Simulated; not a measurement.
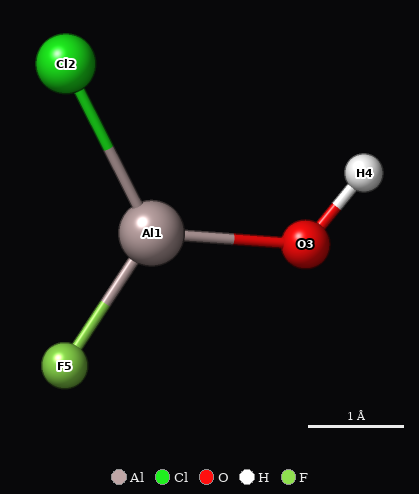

The starting structure (ball-and-stick view, seen at a tilt; atoms are numbered from 1 in the order of the input). Sticks mark near contacts. Bond lengths as drawn: Al–Cl 2.10 Å, Al–F 1.67 Å, Al–O 1.70 Å and H–O 0.97 Å.

# AlHClOF: molecular dynamics (part 1 of 2)

The run: molecular dynamics of AlHClOF. Method and program: RKS BLYP/def2-SVP.

It belongs to a series of runs on one base structure; here: dynamics from the start. Figures and captions count atoms from 1; the log counts them from 0 in places.

**The input**
```yaml
crystal:
  periodic: [false, false, false]
  atoms:
    - { symbol: Al, position_ang: [-0.052152, -0.086907, -0.036101] }
    - { symbol: Cl, position_ang: [0.091685, -0.033413, 2.062754] }
    - { symbol: O, position_ang: [1.254185, -0.43174, -1.072139] }
    - { symbol: H, position_ang: [2.153603, -0.625119, -0.75963] }
    - { symbol: F, position_ang: [-1.527922, 0.225279, -0.744784] }
basis:
  gaussian: { orbitals: def2-SVP }
hamiltonian:
  xc: blyp
md:
  timestep: 0.5
  n_steps: 100
  ensemble: nve
  temperature: 300.0
  initial_velocities: maxwell_boltzmann
  seed: 572797
```

Hardware: 1 thread of AMD EPYC (Zen 3), 32 GiB of memory available, shared host.

Command:
```bash
dft run input.yaml --threads 1 --pin off --max-ram 2048MiB --backend cpu --events-out ev --progress --plain --runs-dir out
```

**What the program printed**
```
Engine: dft, x86_64-unknown-linux-gnu
Functional definition: BLYP
  parameter beta = 0.0042
  parameter a = 0.04918
  parameter b = 0.132
  parameter c = 0.2533
  parameter d = 0.349
  exchange = b88_x(beta = beta)
  correlation = lyp_c(a = a, b = b, c = c, d = d)
737 factors; their error is unknown
mean field evaluation 1: about -23885.6412 eV, gradient 7.2e1 eV
mean field evaluation 2: about -23813.0326 eV, gradient 1.8e2 eV
mean field evaluation 4: about -23893.9818 eV, gradient 2.1e1 eV
mean field evaluation 8: about -23894.6756 eV, gradient 7.7e-2 eV
mean field evaluation 16: about -23894.6347 eV, gradient 3.2e-5 eV
mean field -23894.63466047 eV, -878.1116274071 hartree, gradient 3.2e-5 eV, S^2 0.000000; 0 other end points of the search recorded, 0 dependent functions left out
the calculation of the forces begins
reference -23894.63494838 eV, -878.1116379878 hartree; 24, 24 occupied and 45, 45 virtual orbitals, 737 factors
md step     0: t =     0.00 fs  T =   300.0 K  F+E_penalty+E_count = -23894.63466047 eV  E_kin = 0.116334 eV  conserved = -23894.51832647 eV  (26 SCF iters)
these checks for a lower state are left out or cut short: starts, cluster_reference, orbital_swaps, neighbouring_geometries, increment
737 factors; their error is unknown
mean field -23894.63439203 eV, -878.1116175422 hartree, gradient 4.8e-5 eV, S^2 0.000000; 0 other end points of the search recorded, 0 dependent functions left out
the calculation of the forces begins
reference -23894.63467992 eV, -878.1116281220 hartree; 24, 24 occupied and 45, 45 virtual orbitals, 737 factors
md step     1: t =     0.50 fs  T =   299.3 K  F+E_penalty+E_count = -23894.63439203 eV  E_kin = 0.116072 eV  conserved = -23894.51831954 eV  (26 SCF iters)
[... from here on the SCF iterations and repeated set-up lines of each step are left out, up to the last step ...]
md step     2: t =     1.00 fs  T =   297.6 K  F+E_penalty+E_count = -23894.63371401 eV  E_kin = 0.115403 eV  conserved = -23894.51831123 eV  (25 SCF iters)
md step     3: t =     1.50 fs  T =   295.1 K  F+E_penalty+E_count = -23894.63274047 eV  E_kin = 0.114435 eV  conserved = -23894.51830542 eV  (25 SCF iters)
md step     4: t =     2.00 fs  T =   292.0 K  F+E_penalty+E_count = -23894.63155350 eV  E_kin = 0.113249 eV  conserved = -23894.51830457 eV  (25 SCF iters)
md step     5: t =     2.50 fs  T =   288.5 K  F+E_penalty+E_count = -23894.63016653 eV  E_kin = 0.111858 eV  conserved = -23894.51830837 eV  (25 SCF iters)
md step     6: t =     3.00 fs  T =   284.2 K  F+E_penalty+E_count = -23894.62852885 eV  E_kin = 0.110215 eV  conserved = -23894.51831392 eV  (25 SCF iters)
md step     7: t =     3.50 fs  T =   279.2 K  F+E_penalty+E_count = -23894.62656867 eV  E_kin = 0.108251 eV  conserved = -23894.51831737 eV  (25 SCF iters)
md step     8: t =     4.00 fs  T =   273.2 K  F+E_penalty+E_count = -23894.62425011 eV  E_kin = 0.105934 eV  conserved = -23894.51831601 eV  (25 SCF iters)
md step     9: t =     4.50 fs  T =   266.4 K  F+E_penalty+E_count = -23894.62161275 eV  E_kin = 0.103303 eV  conserved = -23894.51830957 eV  (26 SCF iters)
md step    10: t =     5.00 fs  T =   259.1 K  F+E_penalty+E_count = -23894.61877327 eV  E_kin = 0.100473 eV  conserved = -23894.51830029 eV  (25 SCF iters)
md step    11: t =     5.50 fs  T =   251.7 K  F+E_penalty+E_count = -23894.61588904 eV  E_kin = 0.097597 eV  conserved = -23894.51829172 eV  (25 SCF iters)
md step    12: t =     6.00 fs  T =   244.5 K  F+E_penalty+E_count = -23894.61310160 eV  E_kin = 0.094815 eV  conserved = -23894.51828707 eV  (25 SCF iters)
md step    13: t =     6.50 fs  T =   237.8 K  F+E_penalty+E_count = -23894.61048601 eV  E_kin = 0.092198 eV  conserved = -23894.51828779 eV  (25 SCF iters)
md step    14: t =     7.00 fs  T =   231.4 K  F+E_penalty+E_count = -23894.60802818 eV  E_kin = 0.089735 eV  conserved = -23894.51829295 eV  (26 SCF iters)
md step    15: t =     7.50 fs  T =   225.2 K  F+E_penalty+E_count = -23894.60564024 eV  E_kin = 0.087341 eV  conserved = -23894.51829959 eV  (26 SCF iters)
md step    16: t =     8.00 fs  T =   218.9 K  F+E_penalty+E_count = -23894.60320804 eV  E_kin = 0.084904 eV  conserved = -23894.51830397 eV  (25 SCF iters)
md step    17: t =     8.50 fs  T =   212.4 K  F+E_penalty+E_count = -23894.60065070 eV  E_kin = 0.082347 eV  conserved = -23894.51830335 eV  (25 SCF iters)
md step    18: t =     9.00 fs  T =   205.4 K  F+E_penalty+E_count = -23894.59796486 eV  E_kin = 0.079667 eV  conserved = -23894.51829736 eV  (26 SCF iters)
md step    19: t =     9.50 fs  T =   198.4 K  F+E_penalty+E_count = -23894.59523113 eV  E_kin = 0.076943 eV  conserved = -23894.51828851 eV  (26 SCF iters)
md step    20: t =    10.00 fs  T =   191.6 K  F+E_penalty+E_count = -23894.59257682 eV  E_kin = 0.074296 eV  conserved = -23894.51828109 eV  (26 SCF iters)
md step    21: t =    10.50 fs  T =   185.2 K  F+E_penalty+E_count = -23894.59011191 eV  E_kin = 0.071833 eV  conserved = -23894.51827857 eV  (26 SCF iters)
md step    22: t =    11.00 fs  T =   179.5 K  F+E_penalty+E_count = -23894.58787324 eV  E_kin = 0.069591 eV  conserved = -23894.51828227 eV  (26 SCF iters)
md step    23: t =    11.50 fs  T =   174.1 K  F+E_penalty+E_count = -23894.58580598 eV  E_kin = 0.067516 eV  conserved = -23894.51829010 eV  (26 SCF iters)
md step    24: t =    12.00 fs  T =   168.9 K  F+E_penalty+E_count = -23894.58379472 eV  E_kin = 0.065497 eV  conserved = -23894.51829795 eV  (26 SCF iters)
md step    25: t =    12.50 fs  T =   163.6 K  F+E_penalty+E_count = -23894.58172515 eV  E_kin = 0.063423 eV  conserved = -23894.51830191 eV  (26 SCF iters)
md step    26: t =    13.00 fs  T =   157.9 K  F+E_penalty+E_count = -23894.57954269 eV  E_kin = 0.061242 eV  conserved = -23894.51830040 eV  (26 SCF iters)
md step    27: t =    13.50 fs  T =   152.1 K  F+E_penalty+E_count = -23894.57727707 eV  E_kin = 0.058982 eV  conserved = -23894.51829462 eV  (25 SCF iters)
md step    28: t =    14.00 fs  T =   146.3 K  F+E_penalty+E_count = -23894.57502300 eV  E_kin = 0.056735 eV  conserved = -23894.51828786 eV  (25 SCF iters)
md step    29: t =    14.50 fs  T =   140.8 K  F+E_penalty+E_count = -23894.57288866 eV  E_kin = 0.054605 eV  conserved = -23894.51828380 eV  (25 SCF iters)
md step    30: t =    15.00 fs  T =   135.8 K  F+E_penalty+E_count = -23894.57093856 eV  E_kin = 0.052654 eV  conserved = -23894.51828475 eV  (25 SCF iters)
md step    31: t =    15.50 fs  T =   131.2 K  F+E_penalty+E_count = -23894.56915759 eV  E_kin = 0.050867 eV  conserved = -23894.51829060 eV  (26 SCF iters)
md step    32: t =    16.00 fs  T =   126.8 K  F+E_penalty+E_count = -23894.56745291 eV  E_kin = 0.049154 eV  conserved = -23894.51829888 eV  (25 SCF iters)
md step    33: t =    16.50 fs  T =   122.2 K  F+E_penalty+E_count = -23894.56569338 eV  E_kin = 0.047388 eV  conserved = -23894.51830574 eV  (26 SCF iters)
md step    34: t =    17.00 fs  T =   117.2 K  F+E_penalty+E_count = -23894.56376998 eV  E_kin = 0.045462 eV  conserved = -23894.51830775 eV  (25 SCF iters)
md step    35: t =    17.50 fs  T =   111.8 K  F+E_penalty+E_count = -23894.56164920 eV  E_kin = 0.043346 eV  conserved = -23894.51830365 eV  (26 SCF iters)
md step    36: t =    18.00 fs  T =   106.0 K  F+E_penalty+E_count = -23894.55939262 eV  E_kin = 0.041097 eV  conserved = -23894.51829517 eV  (26 SCF iters)
md step    37: t =    18.50 fs  T =   100.2 K  F+E_penalty+E_count = -23894.55712985 eV  E_kin = 0.038843 eV  conserved = -23894.51828636 eV  (25 SCF iters)
md step    38: t =    19.00 fs  T =    94.7 K  F+E_penalty+E_count = -23894.55499614 eV  E_kin = 0.036715 eV  conserved = -23894.51828148 eV  (22 SCF iters)
md step    39: t =    19.50 fs  T =    89.7 K  F+E_penalty+E_count = -23894.55306671 eV  E_kin = 0.034784 eV  conserved = -23894.51828267 eV  (22 SCF iters)
md step    40: t =    20.00 fs  T =    85.2 K  F+E_penalty+E_count = -23894.55132410 eV  E_kin = 0.033035 eV  conserved = -23894.51828870 eV  (23 SCF iters)
md step    41: t =    20.50 fs  T =    80.9 K  F+E_penalty+E_count = -23894.54967670 eV  E_kin = 0.031381 eV  conserved = -23894.51829572 eV  (26 SCF iters)
md step    42: t =    21.00 fs  T =    76.6 K  F+E_penalty+E_count = -23894.54801757 eV  E_kin = 0.029718 eV  conserved = -23894.51829946 eV  (23 SCF iters)
md step    43: t =    21.50 fs  T =    72.2 K  F+E_penalty+E_count = -23894.54629008 eV  E_kin = 0.027993 eV  conserved = -23894.51829751 eV  (22 SCF iters)
md step    44: t =    22.00 fs  T =    67.7 K  F+E_penalty+E_count = -23894.54452512 eV  E_kin = 0.026235 eV  conserved = -23894.51829048 eV  (22 SCF iters)
md step    45: t =    22.50 fs  T =    63.3 K  F+E_penalty+E_count = -23894.54283260 eV  E_kin = 0.024551 eV  conserved = -23894.51828140 eV  (23 SCF iters)
md step    46: t =    23.00 fs  T =    59.5 K  F+E_penalty+E_count = -23894.54135419 eV  E_kin = 0.023080 eV  conserved = -23894.51827421 eV  (22 SCF iters)
md step    47: t =    23.50 fs  T =    56.6 K  F+E_penalty+E_count = -23894.54020218 eV  E_kin = 0.021930 eV  conserved = -23894.51827188 eV  (23 SCF iters)
md step    48: t =    24.00 fs  T =    54.5 K  F+E_penalty+E_count = -23894.53941332 eV  E_kin = 0.021138 eV  conserved = -23894.51827508 eV  (22 SCF iters)
md step    49: t =    24.50 fs  T =    53.3 K  F+E_penalty+E_count = -23894.53893799 eV  E_kin = 0.020656 eV  conserved = -23894.51828196 eV  (22 SCF iters)
md step    50: t =    25.00 fs  T =    52.6 K  F+E_penalty+E_count = -23894.53866919 eV  E_kin = 0.020380 eV  conserved = -23894.51828895 eV  (22 SCF iters)
md step    51: t =    25.50 fs  T =    52.1 K  F+E_penalty+E_count = -23894.53849816 eV  E_kin = 0.020206 eV  conserved = -23894.51829240 eV  (23 SCF iters)
md step    52: t =    26.00 fs  T =    51.8 K  F+E_penalty+E_count = -23894.53837089 eV  E_kin = 0.020080 eV  conserved = -23894.51829041 eV  (22 SCF iters)
md step    53: t =    26.50 fs  T =    51.7 K  F+E_penalty+E_count = -23894.53831730 eV  E_kin = 0.020033 eV  conserved = -23894.51828393 eV  (23 SCF iters)
md step    54: t =    27.00 fs  T =    52.0 K  F+E_penalty+E_count = -23894.53843633 eV  E_kin = 0.020160 eV  conserved = -23894.51827647 eV  (22 SCF iters)
md step    55: t =    27.50 fs  T =    53.0 K  F+E_penalty+E_count = -23894.53884174 eV  E_kin = 0.020569 eV  conserved = -23894.51827233 eV  (22 SCF iters)
md step    56: t =    28.00 fs  T =    55.0 K  F+E_penalty+E_count = -23894.53959624 eV  E_kin = 0.021322 eV  conserved = -23894.51827423 eV  (22 SCF iters)
md step    57: t =    28.50 fs  T =    57.7 K  F+E_penalty+E_count = -23894.54066998 eV  E_kin = 0.022388 eV  conserved = -23894.51828177 eV  (22 SCF iters)
md step    58: t =    29.00 fs  T =    61.0 K  F+E_penalty+E_count = -23894.54194700 eV  E_kin = 0.023655 eV  conserved = -23894.51829161 eV  (26 SCF iters)
md step    59: t =    29.50 fs  T =    64.4 K  F+E_penalty+E_count = -23894.54327629 eV  E_kin = 0.024977 eV  conserved = -23894.51829940 eV  (26 SCF iters)
md step    60: t =    30.00 fs  T =    67.7 K  F+E_penalty+E_count = -23894.54453881 eV  E_kin = 0.026237 eV  conserved = -23894.51830204 eV  (26 SCF iters)
md step    61: t =    30.50 fs  T =    70.6 K  F+E_penalty+E_count = -23894.54569524 eV  E_kin = 0.027396 eV  conserved = -23894.51829920 eV  (25 SCF iters)
md step    62: t =    31.00 fs  T =    73.5 K  F+E_penalty+E_count = -23894.54679166 eV  E_kin = 0.028499 eV  conserved = -23894.51829316 eV  (25 SCF iters)
md step    63: t =    31.50 fs  T =    76.4 K  F+E_penalty+E_count = -23894.54792405 eV  E_kin = 0.029637 eV  conserved = -23894.51828755 eV  (26 SCF iters)
md step    64: t =    32.00 fs  T =    79.7 K  F+E_penalty+E_count = -23894.54918126 eV  E_kin = 0.030896 eV  conserved = -23894.51828561 eV  (27 SCF iters)
md step    65: t =    32.50 fs  T =    83.3 K  F+E_penalty+E_count = -23894.55059414 eV  E_kin = 0.032305 eV  conserved = -23894.51828874 eV  (25 SCF iters)
md step    66: t =    33.00 fs  T =    87.2 K  F+E_penalty+E_count = -23894.55211316 eV  E_kin = 0.033817 eV  conserved = -23894.51829594 eV  (25 SCF iters)
md step    67: t =    33.50 fs  T =    91.1 K  F+E_penalty+E_count = -23894.55362374 eV  E_kin = 0.035319 eV  conserved = -23894.51830425 eV  (26 SCF iters)
md step    68: t =    34.00 fs  T =    94.6 K  F+E_penalty+E_count = -23894.55499230 eV  E_kin = 0.036682 eV  conserved = -23894.51831008 eV  (25 SCF iters)
md step    69: t =    34.50 fs  T =    97.5 K  F+E_penalty+E_count = -23894.55612258 eV  E_kin = 0.037812 eV  conserved = -23894.51831090 eV  (25 SCF iters)
md step    70: t =    35.00 fs  T =    99.8 K  F+E_penalty+E_count = -23894.55699587 eV  E_kin = 0.038689 eV  conserved = -23894.51830640 eV  (25 SCF iters)
md step    71: t =    35.50 fs  T =   101.5 K  F+E_penalty+E_count = -23894.55767520 eV  E_kin = 0.039376 eV  conserved = -23894.51829901 eV  (25 SCF iters)
md step    72: t =    36.00 fs  T =   103.1 K  F+E_penalty+E_count = -23894.55826890 eV  E_kin = 0.039976 eV  conserved = -23894.51829265 eV  (26 SCF iters)
md step    73: t =    36.50 fs  T =   104.6 K  F+E_penalty+E_count = -23894.55887143 eV  E_kin = 0.040581 eV  conserved = -23894.51829070 eV  (25 SCF iters)
md step    74: t =    37.00 fs  T =   106.3 K  F+E_penalty+E_count = -23894.55951234 eV  E_kin = 0.041218 eV  conserved = -23894.51829413 eV  (25 SCF iters)
md step    75: t =    37.50 fs  T =   107.9 K  F+E_penalty+E_count = -23894.56014150 eV  E_kin = 0.041840 eV  conserved = -23894.51830105 eV  (26 SCF iters)
md step    76: t =    38.00 fs  T =   109.2 K  F+E_penalty+E_count = -23894.56065860 eV  E_kin = 0.042351 eV  conserved = -23894.51830763 eV  (25 SCF iters)
md step    77: t =    38.50 fs  T =   110.0 K  F+E_penalty+E_count = -23894.56097053 eV  E_kin = 0.042660 eV  conserved = -23894.51831035 eV  (25 SCF iters)
md step    78: t =    39.00 fs  T =   110.2 K  F+E_penalty+E_count = -23894.56104525 eV  E_kin = 0.042738 eV  conserved = -23894.51830765 eV  (26 SCF iters)
md step    79: t =    39.50 fs  T =   109.9 K  F+E_penalty+E_count = -23894.56093515 eV  E_kin = 0.042635 eV  conserved = -23894.51830056 eV  (25 SCF iters)
md step    80: t =    40.00 fs  T =   109.5 K  F+E_penalty+E_count = -23894.56076022 eV  E_kin = 0.042468 eV  conserved = -23894.51829205 eV  (25 SCF iters)
md step    81: t =    40.50 fs  T =   109.3 K  F+E_penalty+E_count = -23894.56066102 eV  E_kin = 0.042375 eV  conserved = -23894.51828554 eV  (26 SCF iters)
md step    82: t =    41.00 fs  T =   109.5 K  F+E_penalty+E_count = -23894.56074423 eV  E_kin = 0.042461 eV  conserved = -23894.51828346 eV  (25 SCF iters)
md step    83: t =    41.50 fs  T =   110.3 K  F+E_penalty+E_count = -23894.56104416 eV  E_kin = 0.042758 eV  conserved = -23894.51828623 eV  (26 SCF iters)
md step    84: t =    42.00 fs  T =   111.5 K  F+E_penalty+E_count = -23894.56151577 eV  E_kin = 0.043224 eV  conserved = -23894.51829214 eV  (26 SCF iters)
md step    85: t =    42.50 fs  T =   112.9 K  F+E_penalty+E_count = -23894.56206141 eV  E_kin = 0.043763 eV  conserved = -23894.51829811 eV  (25 SCF iters)
md step    86: t =    43.00 fs  T =   114.2 K  F+E_penalty+E_count = -23894.56257972 eV  E_kin = 0.044279 eV  conserved = -23894.51830099 eV  (27 SCF iters)
md step    87: t =    43.50 fs  T =   115.3 K  F+E_penalty+E_count = -23894.56301548 eV  E_kin = 0.044716 eV  conserved = -23894.51829905 eV  (25 SCF iters)
md step    88: t =    44.00 fs  T =   116.3 K  F+E_penalty+E_count = -23894.56338755 eV  E_kin = 0.045095 eV  conserved = -23894.51829291 eV  (25 SCF iters)
md step    89: t =    44.50 fs  T =   117.3 K  F+E_penalty+E_count = -23894.56378043 eV  E_kin = 0.045495 eV  conserved = -23894.51828540 eV  (25 SCF iters)
md step    90: t =    45.00 fs  T =   118.7 K  F+E_penalty+E_count = -23894.56430207 eV  E_kin = 0.046022 eV  conserved = -23894.51828020 eV  (25 SCF iters)
md step    91: t =    45.50 fs  T =   120.6 K  F+E_penalty+E_count = -23894.56502843 eV  E_kin = 0.046749 eV  conserved = -23894.51827992 eV  (25 SCF iters)
md step    92: t =    46.00 fs  T =   123.0 K  F+E_penalty+E_count = -23894.56596376 eV  E_kin = 0.047679 eV  conserved = -23894.51828475 eV  (25 SCF iters)
md step    93: t =    46.50 fs  T =   125.7 K  F+E_penalty+E_count = -23894.56703809 eV  E_kin = 0.048746 eV  conserved = -23894.51829230 eV  (25 SCF iters)
md step    94: t =    47.00 fs  T =   128.5 K  F+E_penalty+E_count = -23894.56814316 eV  E_kin = 0.049844 eV  conserved = -23894.51829892 eV  (25 SCF iters)
md step    95: t =    47.50 fs  T =   131.2 K  F+E_penalty+E_count = -23894.56918722 eV  E_kin = 0.050886 eV  conserved = -23894.51830163 eV  (25 SCF iters)
md step    96: t =    48.00 fs  T =   133.7 K  F+E_penalty+E_count = -23894.57013996 eV  E_kin = 0.051840 eV  conserved = -23894.51829948 eV  (25 SCF iters)
md step    97: t =    48.50 fs  T =   136.0 K  F+E_penalty+E_count = -23894.57104593 eV  E_kin = 0.052752 eV  conserved = -23894.51829389 eV  (25 SCF iters)
md step    98: t =    49.00 fs  T =   138.5 K  F+E_penalty+E_count = -23894.57200179 eV  E_kin = 0.053714 eV  conserved = -23894.51828777 eV  (25 SCF iters)
md step    99: t =    49.50 fs  T =   141.4 K  F+E_penalty+E_count = -23894.57310987 eV  E_kin = 0.054826 eV  conserved = -23894.51828418 eV  (24 SCF iters)
these checks for a lower state are left out or cut short: starts, cluster_reference, orbital_swaps, neighbouring_geometries, increment
737 factors; their error is unknown
mean field evaluation 608: about -23894.5744 eV, gradient 7.0e-5 eV
mean field -23894.57442947 eV, -878.1094139589 hartree, gradient 7.0e-5 eV, S^2 0.000000; 0 other end points of the search recorded, 0 dependent functions left out
the calculation of the forces begins
reference -23894.57472043 eV, -878.1094246513 hartree; 24, 24 occupied and 45, 45 virtual orbitals, 737 factors
737 factors; their error is unknown
mean field -23894.57442947 eV, -878.1094139589 hartree, gradient 7.0e-5 eV, S^2 0.000000; 1 other end points of the search recorded, 0 dependent functions left out
the calculation of the forces begins
reference -23894.57472043 eV, -878.1094246513 hartree; 24, 24 occupied and 45, 45 virtual orbitals, 737 factors
md step   100: t =    50.00 fs  T =   144.8 K  F+E_penalty+E_count = -23894.57442947 eV  E_kin = 0.056145 eV  conserved = -23894.51828493 eV  (27 SCF iters)
```

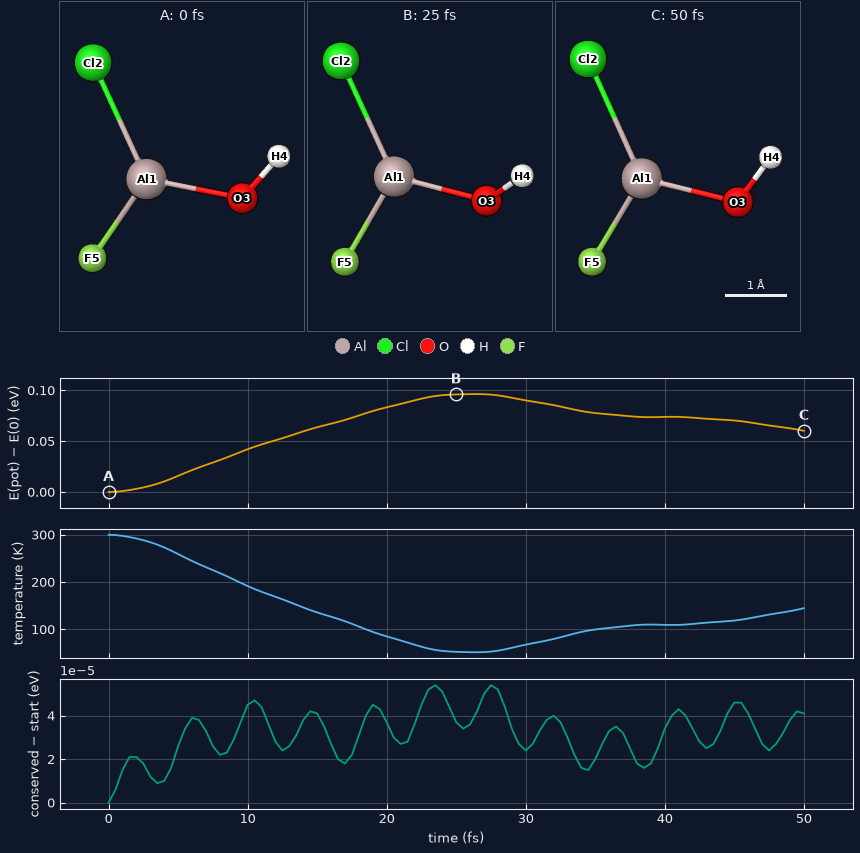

Frames of the molecular dynamics (ball-and-stick, seen at a tilt) above the curves, on which the letters mark them. The trajectory kept here has 101 frames over 50 fs. The temperature starts at 300 K, ranges from 52 to 300 K and averages 98 K over the second half. The potential energy ends 0.060 eV above its first value. The conserved quantity stays within 5.4e-05 eV. After an unweighted best fit of the last frame on the first, the root-mean-square displacement is 0.06 Å.

Time and hardware: the BLYP/def2-SVP dynamics run behind this (5 atoms in its input) took 1.7 min of wall time on one thread of AMD EPYC 7R43 (Zen 3). The machine was shared, and the program was a development build.
